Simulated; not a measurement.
**C3H9ClSn: frequency calculation**

- system: C3H9ClSn, SMILES [CH3][Sn]([CH3])([CH3])[Cl]
- method: HF/3-21G, RHF

The geometry was optimised with HF/3-21G. Figures and captions count atoms from 1; the log counts them from 0 in places.

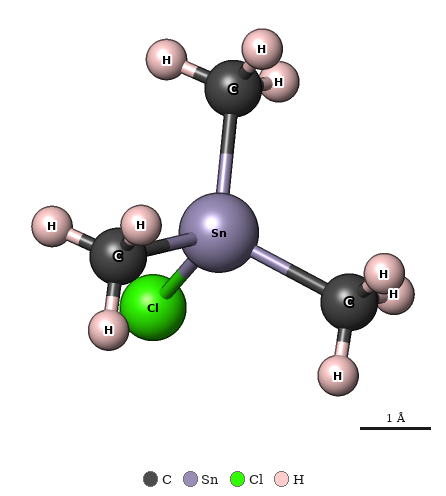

The structure (ball-and-stick view, seen at a tilt). Sticks mark near contacts. Bond lengths as drawn: Cl–Sn 2.46 Å, C–H 1.08 to 1.09 Å and C–Sn 2.16 Å.

Input file:
```yaml
crystal:
  periodic: [false, false, false]
  atoms:
    - {symbol: C, position_ang: [-1.923193, 0.831552, -0.081902]}
    - {symbol: Sn, position_ang: [0.104042, 0.125972, -0.319865]}
    - {symbol: C, position_ang: [1.494241, 0.986615, 1.091094]}
    - {symbol: C, position_ang: [0.261556, -2.020835, -0.494667]}
    - {symbol: Cl, position_ang: [0.815443, 0.987308, -2.506673]}
    - {symbol: H, position_ang: [-2.551584, 0.450375, -0.878619]}
    - {symbol: H, position_ang: [-2.332824, 0.502284, 0.868062]}
    - {symbol: H, position_ang: [-1.951937, 1.914680, -0.112481]}
    - {symbol: H, position_ang: [2.507661, 0.682101, 0.856195]}
    - {symbol: H, position_ang: [1.262170, 0.663112, 2.101112]}
    - {symbol: H, position_ang: [1.445877, 2.068920, 1.056422]}
    - {symbol: H, position_ang: [-0.030879, -2.501775, 0.433679]}
    - {symbol: H, position_ang: [1.281474, -2.307030, -0.724425]}
    - {symbol: H, position_ang: [-0.382058, -2.383270, -1.287971]}
basis:
  gaussian: {orbitals: 3-21G.json}
hamiltonian: {xc: hf}
phonons: {temperatures: {t_min: 298.15, t_max: 298.15, t_step: 1}}
```

Run on 1 thread of Intel Xeon @ 2.90GHz (Ice Lake), 16 GiB of memory available, shared host.

Launched with:
```bash
dft run run.yaml --threads 1 --pin off --max-ram 3480MiB --events-out events.jsonl --progress --plain --runs-dir runs
```

Log:
```
Functional definition: HF
  name "HF"
  exchange = exact_x
  correlation = 0
1212 factors; integrals over basis functions are off by at most 5.6e-4 eV
mean field evaluation 1: about -178838.4454 eV, gradient 2.9e1 eV
mean field evaluation 2: about -178838.4490 eV, gradient 2.9e1 eV
mean field evaluation 4: about -178840.5615 eV, gradient 2.0e0 eV
mean field evaluation 8: about -178840.5764 eV, gradient 3.3e-4 eV
mean field -178840.57644081 eV, -6572.2699617030 hartree, gradient 2.6e-5 eV, S^2 0.000000; 0 other end points of the search recorded, 0 dependent functions left out
the calculation of the forces begins
reference -178840.57644081 eV, -6572.2699617030 hartree; 47, 47 occupied and 44, 44 virtual orbitals, 1212 factors
these checks for a lower state are left out or cut short: stability, starts, cluster_reference, orbital_swaps, neighbouring_geometries, increment
1212 factors; integrals over basis functions are off by at most 5.6e-4 eV
mean field evaluation 16: about -178840.5763 eV, gradient 1.4e-4 eV
mean field -178840.57631805 eV, -6572.2699571918 hartree, gradient 1.4e-6 eV, S^2 0.000000; 0 other end points of the search recorded, 0 dependent functions left out
[... from here on the field's lines of each further geometry are left out, up to the last ...]
the calculation of the forces begins
reference -178840.57637160 eV, -6572.2699591599 hartree; 47, 47 occupied and 44, 44 virtual orbitals, 1212 factors
these checks for a lower state are left out or cut short: stability, starts, cluster_reference, orbital_swaps, neighbouring_geometries, increment
1212 factors; integrals over basis functions are off by at most 5.6e-4 eV
mean field -178840.57637222 eV, -6572.2699591827 hartree, gradient 1.4e-6 eV, S^2 0.000000; 0 other end points of the search recorded, 0 dependent functions left out
the calculation of the forces begins
reference -178840.57637222 eV, -6572.2699591827 hartree; 47, 47 occupied and 44, 44 virtual orbitals, 1212 factors
Total energy: -178840.57644081 eV, -6572.2699617030 hartree
Atom 0 at    -1.923193     0.831552    -0.081902 Å, force     0.000209    -0.000020    -0.000128 eV/Å
Atom 1 at     0.104042     0.125972    -0.319865 Å, force    -0.000018    -0.000003     0.000089 eV/Å
Atom 2 at     1.494241     0.986615     1.091094 Å, force    -0.000091    -0.000055    -0.000365 eV/Å
Atom 3 at     0.261556    -2.020835    -0.494667 Å, force     0.000028     0.000190    -0.000076 eV/Å
Atom 4 at     0.815443     0.987308    -2.506673 Å, force    -0.000008     0.000010    -0.000076 eV/Å
Atom 5 at    -2.551584     0.450375    -0.878619 Å, force     0.000008     0.000124    -0.000023 eV/Å
Atom 6 at    -2.332824     0.502284     0.868062 Å, force    -0.000189    -0.000094     0.000146 eV/Å
Atom 7 at    -1.951937     1.914680    -0.112481 Å, force    -0.000056    -0.000008     0.000031 eV/Å
Atom 8 at     2.507661     0.682101     0.856195 Å, force     0.000011     0.000072     0.000012 eV/Å
Atom 9 at     1.262170     0.663112     2.101112 Å, force     0.000072     0.000008     0.000281 eV/Å
Atom 10 at     1.445877     2.068920     1.056422 Å, force     0.000066     0.000012     0.000006 eV/Å
Atom 11 at    -0.030879    -2.501775     0.433679 Å, force    -0.000127    -0.000179     0.000112 eV/Å
Atom 12 at     1.281474    -2.307030    -0.724425 Å, force    -0.000040    -0.000041     0.000051 eV/Å
Atom 13 at    -0.382058    -2.383270    -1.287971 Å, force     0.000135    -0.000015    -0.000060 eV/Å
Dipole moment:    -0.304231    -0.368375     0.935319 e Å
Vibrations: 69.63 79.13 79.22 126.58 126.59 147.96 147.97 155.14 336.93 558.72 588.37 588.37 783.31 824.10 824.14 895.77 895.79 898.18 1437.28 1437.29 1444.45 1623.29 1628.61 1628.63 1631.76 1631.77 1639.10 3188.71 3188.73 3189.77 3263.09 3263.11 3263.91 3277.15 3277.64 3277.66 cm⁻¹, zero-point energy 3.187502 eV
```

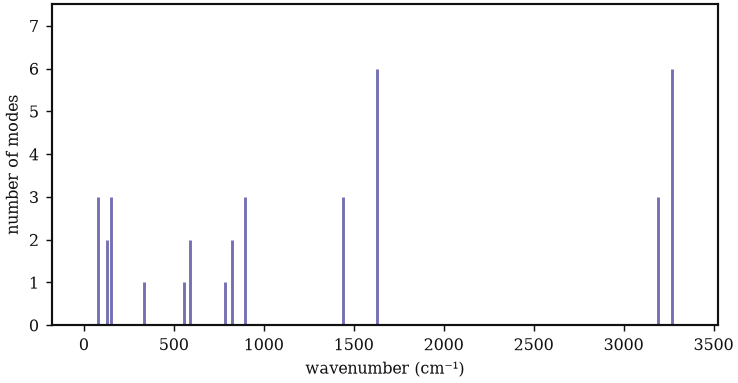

Harmonic vibrational wavenumbers from the force constants; neighbouring modes closer than 15 cm⁻¹ are counted in one stick. 36 modes from 70 to 3278 cm⁻¹, none imaginary.

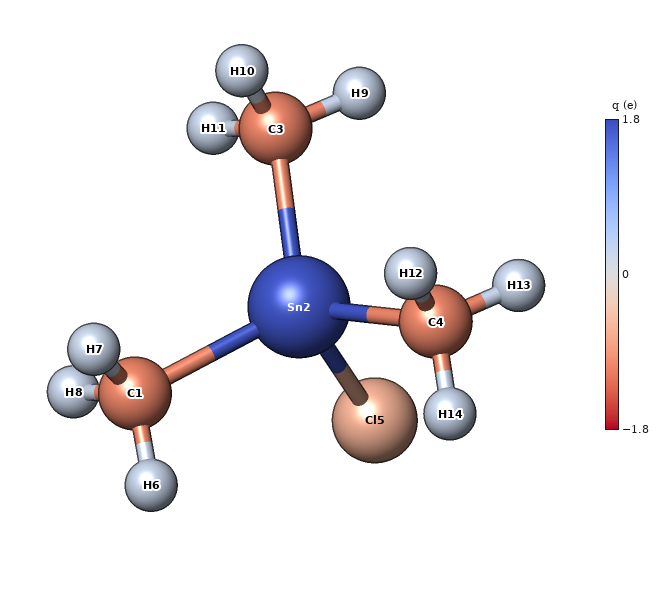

Mulliken charges, as the colour of each atom (ball-and-stick view, seen at a tilt; atoms are numbered from 1 in the order of the input; Mulliken charges depend strongly on the basis). By element: C −1.05, Sn +1.71, Cl −0.63 and H +0.22 to +0.24 e.

Results in brief:

- outcome: converged
- total energy: −6572.269962 hartree
- basis functions: 91
- largest force: 0.000 eV/Å
- zero-point energy: 0.117139 hartree
- dipole moment: 5.04 D
- wavenumbers, lowest and highest: 70 and 3278 cm⁻¹
- wall time: 3.8 min
- peak memory: 0.27 GiB
